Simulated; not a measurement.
# Nudged elastic band, with input and output: SiH₅Cl

SiH₅Cl, computed with RKS B3LYP-D4/6-31G*.

It belongs to a series of runs on one base structure; here: band between the two ends. Figures and captions count atoms from 1; the log counts them from 0 in places.

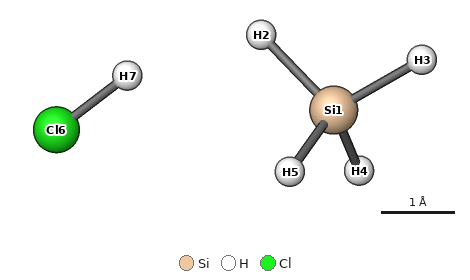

*The structure as given in the input (ball-and-stick view, seen at a tilt; atoms are numbered from 1 in the order of the input).*

Bond lengths as drawn: Cl–H 1.29 Å and H–Si 1.48 to 1.49 Å.

**The input**
```yaml
crystal:
  periodic: [false, false, false]
  atoms:
    - { symbol: Si, position_ang: [0.35955, 0.0, -0.199562] }
    - { symbol: H, position_ang: [0.075283, 0.0, 1.264855] }
    - { symbol: H, position_ang: [1.830887, 0.0, -0.394747] }
    - { symbol: H, position_ang: [-0.238714, 1.216373, -0.8027] }
    - { symbol: H, position_ang: [-0.238714, -1.216373, -0.8027] }
    - { symbol: Cl, position_ang: [-3.169489, 0.0, 1.963849] }
    - { symbol: H, position_ang: [-1.877503, 0.0, 1.960204] }
basis:
  gaussian: { orbitals: "6-31G*" }
hamiltonian:
  xc: b3lyp
  dispersion: d4
neb:
  order_check: false
  images: 5
  f_tol: 0.03
  max_iterations: 60
  optimiser: lbfgs
  climbing: true
  final_atoms:
    - { symbol: Si, position_ang: [-0.40617977, 1.77e-06, -0.74021814] }
    - { symbol: H, position_ang: [-0.02410326, -5.82e-06, 3.4043608] }
    - { symbol: H, position_ang: [0.69324484, 4.24e-06, 0.25185785] }
    - { symbol: H, position_ang: [-0.34268857, 1.2163385, -1.58354932] }
    - { symbol: H, position_ang: [-0.34268892, -1.2163395, -1.58354357] }
    - { symbol: Cl, position_ang: [-2.21706775, 4.85e-06, 0.28200841] }
    - { symbol: H, position_ang: [-0.61921657, -4.05e-06, 2.95828297] }
  initial_path:
    images:
      - { positions_ang: [[0.35955, 0.0, -0.199562], [0.075283, 0.0, 1.264855], [1.830887, 0.0, -0.394747], [-0.238714, 1.216373, -0.8027], [-0.238714, -1.216373, -0.8027], [-3.169489, 0.0, 1.963849], [-1.877503, 0.0, 1.960204]] }
      - { positions_ang: [[0.24466304, 0.0, -0.12743391], [0.0336995, 0.0, 1.45179593], [1.68995998, 0.0, -0.40320353], [-0.37750554, 1.20804867, -0.69964075], [-0.37750554, -1.20804867, -0.69964075], [-2.88529129, 0.0, 1.54274777], [-1.58672016, 0.0, 1.92457424]] }
      - { positions_ang: [[0.12977609, 0.0, -0.05530581], [-0.007884, 0.0, 1.63873685], [1.54903297, 0.0, -0.41166005], [-0.51629708, 1.19972433, -0.5965815], [-0.51629708, -1.19972433, -0.5965815], [-2.60109358, 0.0, 1.12164654], [-1.29593731, 0.0, 1.88894447]] }
      - { positions_ang: [[0.01488913, 0.0, 0.01682228], [-0.0494675, 0.0, 1.82567778], [1.40810595, 0.0, -0.42011658], [-0.65508862, 1.1914, -0.49352225], [-0.65508862, -1.1914, -0.49352225], [-2.31689586, 0.0, 0.70054531], [-1.00515447, 0.0, 1.85331471]] }
      - { positions_ang: [[-0.12546717, 5.9e-07, -0.23552453], [-0.04101276, -1.94e-06, 2.35190546], [1.16981892, 1.41e-06, -0.1961251], [-0.55095527, 1.19971283, -0.85686461], [-0.55095539, -1.19971317, -0.85686269], [-2.28361983, 1.62e-06, 0.56103301], [-0.8765085, -1.35e-06, 2.22163746]] }
      - { positions_ang: [[-0.26582347, 1.18e-06, -0.48787134], [-0.03255801, -3.88e-06, 2.87813313], [0.93153188, 2.83e-06, 0.02786637], [-0.44682192, 1.20802567, -1.22020696], [-0.44682216, -1.20802633, -1.22020313], [-2.25034379, 3.24e-06, 0.42152071], [-0.74786253, -2.7e-06, 2.58996022]] }
      - { positions_ang: [[-0.40617977, 1.77e-06, -0.74021814], [-0.02410326, -5.82e-06, 3.4043608], [0.69324484, 4.24e-06, 0.25185785], [-0.34268857, 1.2163385, -1.58354932], [-0.34268892, -1.2163395, -1.58354357], [-2.21706775, 4.85e-06, 0.28200841], [-0.61921657, -4.05e-06, 2.95828297]] }
```

Hardware: 1 thread of Intel Xeon (Granite Rapids), 32 GiB of memory available, shared host.

Command:
```bash
dft run input.yaml --threads 1 --pin off --max-ram 2048MiB --backend cpu --events-out ev --progress --plain --runs-dir out
```

**What the program printed**
```
Engine: dft, x86_64-unknown-linux-gnu
Functional definition: B3LYP
  parameter a0 = 0.2
  parameter ax = 0.72
  parameter ac = 0.81
  exchange = (1 - a0 - ax)*slater_x + ax*b88_x + a0*exact_x
  correlation = (1 - ac)*vwn_rpa_c + ac*lyp_c
528 factors; integrals over basis functions are off by at most 8.0e-4 eV
mean field evaluation 1: about -20480.9707 eV, gradient 1.2e1 eV
mean field evaluation 2: about -20481.2115 eV, gradient 9.6e0 eV
mean field evaluation 4: about -20481.4623 eV, gradient 2.1e-1 eV
mean field evaluation 8: about -20481.4666 eV, gradient 1.9e-3 eV
mean field -20481.46659380 eV, -752.6800144855 hartree, gradient 7.0e-6 eV, S^2 0.000000; 0 other end points of the search recorded, 0 dependent functions left out
the calculation of the forces begins
reference -20481.46683211 eV, -752.6800232430 hartree; 18, 18 occupied and 30, 30 virtual orbitals, 528 factors
528 factors; integrals over basis functions are off by at most 1.0e-3 eV
mean field evaluation 16: about -20482.1621 eV, gradient 1.8e0 eV
mean field -20482.18502615 eV, -752.7064163874 hartree, gradient 2.6e-5 eV, S^2 0.000000; 0 other end points of the search recorded, 0 dependent functions left out
[... from here on the field's lines of each further geometry are left out, up to the last ...]
NEB iter   1: max|band force component| = 7.014e0 eV/Å  barrier→ = 2.9818 eV  barrier← = 3.7311 eV  Δτ_max = 0.1004 Å  (162 SCF iters)
NEB iter   2: max|band force component| = 1.581e0 eV/Å  barrier→ = 2.8108 eV  barrier← = 3.5601 eV  Δτ_max = 0.0481 Å  (123 SCF iters)
NEB iter   3: max|band force component| = 1.154e0 eV/Å  barrier→ = 2.6130 eV  barrier← = 3.3623 eV  Δτ_max = 0.0772 Å  (119 SCF iters)
NEB iter   4: max|band force component| = 1.789e0 eV/Å  barrier→ = 2.3047 eV  barrier← = 3.0540 eV  Δτ_max = 0.0257 Å  (121 SCF iters)
NEB iter   5: max|band force component| = 1.222e0 eV/Å  barrier→ = 2.2583 eV  barrier← = 3.0076 eV  Δτ_max = 0.0973 Å  (120 SCF iters)
NEB iter   6: max|band force component| = 1.122e0 eV/Å  barrier→ = 2.0772 eV  barrier← = 2.8265 eV  Δτ_max = 0.1006 Å  (118 SCF iters)
NEB iter   7: max|band force component| = 1.341e0 eV/Å  barrier→ = 1.8964 eV  barrier← = 2.6457 eV  Δτ_max = 0.0197 Å  (116 SCF iters)
NEB iter   8: max|band force component| = 8.323e-1 eV/Å  barrier→ = 1.8732 eV  barrier← = 2.6225 eV  Δτ_max = 0.0410 Å  (121 SCF iters)
NEB iter   9: max|band force component| = 6.107e-1 eV/Å  barrier→ = 1.8262 eV  barrier← = 2.5755 eV  Δτ_max = 0.0453 Å  (120 SCF iters)
NEB iter  10: max|band force component| = 8.692e-1 eV/Å  barrier→ = 1.7641 eV  barrier← = 2.5134 eV  Δτ_max = 0.0124 Å  (117 SCF iters)
NEB iter  11: max|band force component| = 9.259e-1 eV/Å  barrier→ = 1.7523 eV  barrier← = 2.5016 eV  CI = image 3  Δτ_max = 0.0132 Å  (109 SCF iters)
NEB iter  12: max|band force component| = 8.813e-1 eV/Å  barrier→ = 1.7724 eV  barrier← = 2.5218 eV  CI = image 3  Δτ_max = 0.2000 Å  (105 SCF iters)
NEB iter  13: max|band force component| = 1.177e0 eV/Å  barrier→ = 1.9167 eV  barrier← = 2.6660 eV  CI = image 3  Δτ_max = 0.0176 Å  (119 SCF iters)
NEB iter  14: max|band force component| = 7.232e-1 eV/Å  barrier→ = 1.8848 eV  barrier← = 2.6341 eV  CI = image 3  Δτ_max = 0.0583 Å  (108 SCF iters)
NEB iter  15: max|band force component| = 9.911e-1 eV/Å  barrier→ = 1.8603 eV  barrier← = 2.6096 eV  CI = image 3  Δτ_max = 0.0143 Å  (113 SCF iters)
NEB iter  16: max|band force component| = 5.113e-1 eV/Å  barrier→ = 1.8583 eV  barrier← = 2.6077 eV  CI = image 3  Δτ_max = 0.0269 Å  (104 SCF iters)
NEB iter  17: max|band force component| = 2.343e-1 eV/Å  barrier→ = 1.8595 eV  barrier← = 2.6088 eV  CI = image 3  Δτ_max = 0.0202 Å  (110 SCF iters)
NEB iter  18: max|band force component| = 4.893e-1 eV/Å  barrier→ = 1.8609 eV  barrier← = 2.6102 eV  CI = image 3  Δτ_max = 0.0070 Å  (109 SCF iters)
NEB iter  19: max|band force component| = 1.498e-1 eV/Å  barrier→ = 1.8603 eV  barrier← = 2.6096 eV  CI = image 3  Δτ_max = 0.0047 Å  (98 SCF iters)
NEB iter  20: max|band force component| = 1.754e-1 eV/Å  barrier→ = 1.8598 eV  barrier← = 2.6091 eV  CI = image 3  Δτ_max = 0.0026 Å  (97 SCF iters)
NEB iter  21: max|band force component| = 1.383e-1 eV/Å  barrier→ = 1.8596 eV  barrier← = 2.6089 eV  CI = image 3  Δτ_max = 0.0154 Å  (88 SCF iters)
NEB iter  22: max|band force component| = 3.790e-1 eV/Å  barrier→ = 1.8587 eV  barrier← = 2.6080 eV  CI = image 3  Δτ_max = 0.0054 Å  (105 SCF iters)
NEB iter  23: max|band force component| = 1.146e-1 eV/Å  barrier→ = 1.8586 eV  barrier← = 2.6079 eV  CI = image 3  Δτ_max = 0.0035 Å  (91 SCF iters)
NEB iter  24: max|band force component| = 1.184e-1 eV/Å  barrier→ = 1.8584 eV  barrier← = 2.6077 eV  CI = image 3  Δτ_max = 0.0022 Å  (90 SCF iters)
NEB iter  25: max|band force component| = 1.086e-1 eV/Å  barrier→ = 1.8583 eV  barrier← = 2.6076 eV  CI = image 3  Δτ_max = 0.0156 Å  (89 SCF iters)
NEB iter  26: max|band force component| = 3.282e-1 eV/Å  barrier→ = 1.8578 eV  barrier← = 2.6071 eV  CI = image 3  Δτ_max = 0.0047 Å  (105 SCF iters)
NEB iter  27: max|band force component| = 9.196e-2 eV/Å  barrier→ = 1.8577 eV  barrier← = 2.6071 eV  CI = image 3  Δτ_max = 0.0025 Å  (89 SCF iters)
NEB iter  28: max|band force component| = 8.952e-2 eV/Å  barrier→ = 1.8577 eV  barrier← = 2.6070 eV  CI = image 3  Δτ_max = 0.0294 Å  (86 SCF iters)
NEB iter  29: max|band force component| = 3.409e-1 eV/Å  barrier→ = 1.8572 eV  barrier← = 2.6065 eV  CI = image 3  Δτ_max = 0.0049 Å  (105 SCF iters)
NEB iter  30: max|band force component| = 6.237e-2 eV/Å  barrier→ = 1.8572 eV  barrier← = 2.6065 eV  CI = image 3  Δτ_max = 0.0014 Å  (90 SCF iters)
NEB iter  31: max|band force component| = 6.026e-2 eV/Å  barrier→ = 1.8571 eV  barrier← = 2.6065 eV  CI = image 3  Δτ_max = 0.0191 Å  (85 SCF iters)
NEB iter  32: max|band force component| = 2.322e-1 eV/Å  barrier→ = 1.8571 eV  barrier← = 2.6065 eV  CI = image 3  Δτ_max = 0.0033 Å  (107 SCF iters)
NEB iter  33: max|band force component| = 3.662e-2 eV/Å  barrier→ = 1.8571 eV  barrier← = 2.6064 eV  CI = image 3  Δτ_max = 0.0009 Å  (92 SCF iters)
NEB iter  34: max|band force component| = 3.706e-2 eV/Å  barrier→ = 1.8570 eV  barrier← = 2.6064 eV  CI = image 3  Δτ_max = 0.0007 Å  (89 SCF iters)
NEB iter  35: max|band force component| = 3.695e-2 eV/Å  barrier→ = 1.8570 eV  barrier← = 2.6063 eV  CI = image 3  Δτ_max = 0.0080 Å  (86 SCF iters)
NEB iter  36: max|band force component| = 1.007e-1 eV/Å  barrier→ = 1.8571 eV  barrier← = 2.6064 eV  CI = image 3  Δτ_max = 0.0014 Å  (101 SCF iters)
NEB iter  37: max|band force component| = 3.367e-2 eV/Å  barrier→ = 1.8570 eV  barrier← = 2.6064 eV  CI = image 3  Δτ_max = 0.0010 Å  (88 SCF iters)
NEB iter  38: max|band force component| = 3.357e-2 eV/Å  barrier→ = 1.8570 eV  barrier← = 2.6063 eV  CI = image 3  Δτ_max = 0.0038 Å  (89 SCF iters)
NEB iter  39: max|band force component| = 5.242e-2 eV/Å  barrier→ = 1.8570 eV  barrier← = 2.6064 eV  CI = image 3  Δτ_max = 0.0007 Å  (89 SCF iters)
the calculation of the forces begins
reference -20482.06566335 eV, -752.7020298852 hartree; 18, 18 occupied and 30, 30 virtual orbitals, 529 factors
528 factors; integrals over basis functions are off by at most 8.0e-4 eV
mean field evaluation 1312: about -20479.5541 eV, gradient 2.3e-3 eV
mean field -20479.55407059 eV, -752.6097305539 hartree, gradient 3.4e-5 eV, S^2 0.000000; 1 other end points of the search recorded, 0 dependent functions left out
the calculation of the forces begins
reference -20479.55429267 eV, -752.6097387153 hartree; 18, 18 occupied and 30, 30 virtual orbitals, 528 factors
NEB iter  40: max|band force component| = 2.370e-2 eV/Å  barrier→ = 1.8570 eV  barrier← = 2.6063 eV  CI = image 3  Δτ_max = 0.0000 Å  (209 SCF iters)
```

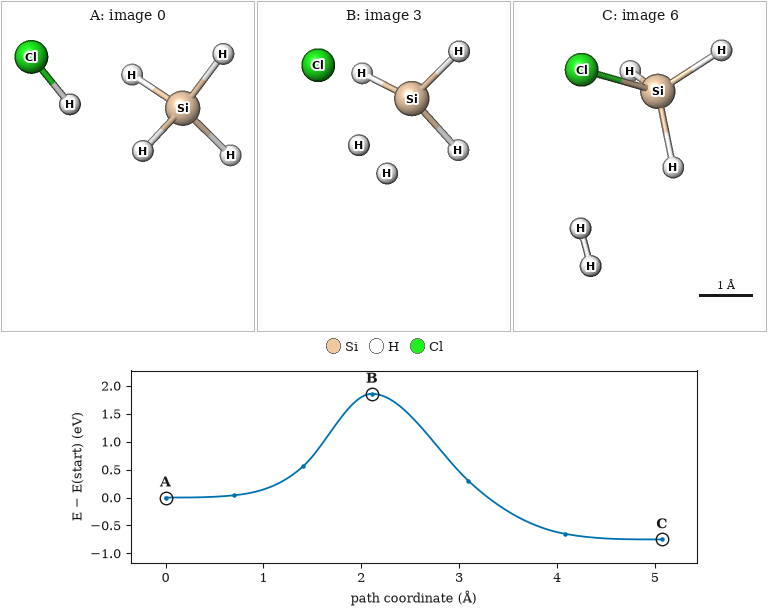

*Images of the last band (counted from 0; ball-and-stick, seen at a tilt) above the energy along the path; the line is a cubic interpolation that uses the forces.*

The highest image is number 3, 1.857 eV above the start and 2.606 eV above the end (the climbing image); the end lies 0.749 eV below the start. The path is 5.07 Å long. The band converged in 40 iterations.

```
Total energy: -20479.73108117 eV, -752.6162355728 hartree
Atom 0 at    -0.168670    -0.000000    -0.053213 Å, force     0.011656    -0.000000    -0.016007 eV/Å
Atom 1 at     0.022518    -0.000000     1.656885 Å, force     0.009675     0.000000     0.003758 eV/Å
Atom 2 at     1.327320     0.000000     0.014847 Å, force    -0.017077     0.000000     0.003271 eV/Å
Atom 3 at    -0.541446     1.292226    -0.652798 Å, force     0.002236    -0.008260     0.002003 eV/Å
Atom 4 at    -0.541446    -1.292226    -0.652798 Å, force     0.002236     0.008260     0.002003 eV/Å
Atom 5 at    -2.500324     0.000000     1.009426 Å, force    -0.002207     0.000000     0.000946 eV/Å
Atom 6 at    -0.856652     0.000000     1.666850 Å, force    -0.006519     0.000000     0.004026 eV/Å
Dipole moment:     0.761432    -0.000000    -0.158760 e Å
this run last wrote the band of iteration 40 to [file]
```

**The last band as extended XYZ (Å, eV, eV/Å)**
```
7
Properties=species:S:1:pos:R:3:forces:R:3 image=0 energy=-20481.58788
Si    0.3595    0.0000   -0.1996   -0.0005   0.0000   0.0014
H     0.0753    0.0000    1.2649   -0.0001   0.0000  -0.0010
H     1.8309    0.0000   -0.3947    0.0000   0.0000   0.0005
H    -0.2387    1.2164   -0.8027    0.0004   0.0006  -0.0009
H    -0.2387   -1.2164   -0.8027    0.0004  -0.0006  -0.0009
Cl   -3.1695    0.0000    1.9638   -0.0011   0.0000   0.0009
H    -1.8775    0.0000    1.9602    0.0008   0.0000   0.0000
7
Properties=species:S:1:pos:R:3:forces:R:3 image=1 energy=-20481.54715
Si    0.2665    0.0000   -0.0980    0.0567   0.0000  -0.0132
H     0.1769    0.0000    1.3931    0.0312   0.0000  -0.0214
H     1.7050    0.0000   -0.4509    0.0522   0.0000  -0.0686
H    -0.4073    1.2164   -0.6141    0.0370  -0.0059  -0.0009
H    -0.4073   -1.2164   -0.6141    0.0370   0.0059  -0.0009
Cl   -2.9254    0.0000    1.5346   -0.1056   0.0000   0.0746
H    -1.6670    0.0000    1.8387   -0.1086   0.0000   0.0305
7
Properties=species:S:1:pos:R:3:forces:R:3 image=2 energy=-20481.02875
Si    0.0838    0.0000   -0.0420    0.6354   0.0000   0.0394
H     0.0875    0.0000    1.4817    0.0927   0.0000  -0.4035
H     1.5341    0.0000   -0.2196    0.5131   0.0000  -0.4722
H    -0.5293    1.2372   -0.5923    0.0872  -0.1396   0.1396
H    -0.5293   -1.2372   -0.5923    0.0872   0.1396   0.1396
Cl   -2.5963    0.0000    1.2853   -0.2595   0.0000   0.5703
H    -1.3092    0.0000    1.6683   -1.1560   0.0000  -0.0133
7
Properties=species:S:1:pos:R:3:forces:R:3 image=3 energy=-20479.73086
Si   -0.1687    0.0000   -0.0532    0.0117   0.0000  -0.0160
H     0.0225    0.0000    1.6569    0.0097   0.0000   0.0038
H     1.3273    0.0000    0.0148   -0.0171   0.0000   0.0033
H    -0.5414    1.2922   -0.6528    0.0022  -0.0083   0.0020
H    -0.5414   -1.2922   -0.6528    0.0022   0.0083   0.0020
Cl   -2.5003    0.0000    1.0094   -0.0022   0.0000   0.0009
H    -0.8567    0.0000    1.6668   -0.0065   0.0000   0.0040
7
Properties=species:S:1:pos:R:3:forces:R:3 image=4 energy=-20481.28626
Si   -0.3834    0.0000   -0.2614   -0.4076   0.0000  -0.3897
H     0.0601    0.0000    2.0933    0.1809   0.0000   0.7073
H     1.0165    0.0000    0.2923   -0.5680   0.0000   0.3101
H    -0.4699    1.2930   -0.9532    0.0227  -0.0017  -0.5129
H    -0.4699   -1.2930   -0.9532    0.0227   0.0017  -0.5129
Cl   -2.3296    0.0000    0.6675    0.3398   0.0000  -0.3927
H    -0.6825    0.0000    2.1038    0.4095   0.0000   0.7910
7
Properties=species:S:1:pos:R:3:forces:R:3 image=5 energy=-20482.23648
Si   -0.4138    0.0000   -0.5062   -0.0279   0.0000  -0.0852
H     0.0702    0.0000    2.6663    0.0488   0.0000   0.1701
H     0.7396    0.0000    0.4243   -0.1196   0.0000   0.0443
H    -0.3762    1.2337   -1.3198    0.0189  -0.0199  -0.1282
H    -0.3762   -1.2337   -1.3198    0.0189   0.0199  -0.1282
Cl   -2.2401    0.0000    0.4954    0.0145   0.0000  -0.0484
H    -0.6622    0.0000    2.5488    0.0463   0.0000   0.1756
7
Properties=species:S:1:pos:R:3:forces:R:3 image=6 energy=-20482.33720
Si   -0.4062    0.0000   -0.7402   -0.0050   0.0000   0.0008
H    -0.0241    0.0000    3.4044   -0.0163   0.0000  -0.0089
H     0.6932    0.0000    0.2519    0.0013   0.0000  -0.0028
H    -0.3427    1.2163   -1.5835    0.0016  -0.0011  -0.0003
H    -0.3427   -1.2163   -1.5835    0.0016   0.0011  -0.0003
Cl   -2.2171    0.0000    0.2820    0.0013   0.0000   0.0011
H    -0.6192    0.0000    2.9583    0.0154   0.0000   0.0105
```

**Summary**

| quantity | value |
| --- | --- |
| outcome | converged |
| highest image above the start | 1.857 eV |
| highest image above the end | 2.606 eV |
| wall time | 2.9 min |
| peak memory | 0.12 GiB |

Whether the highest image is a saddle point, and of what order, was not checked.
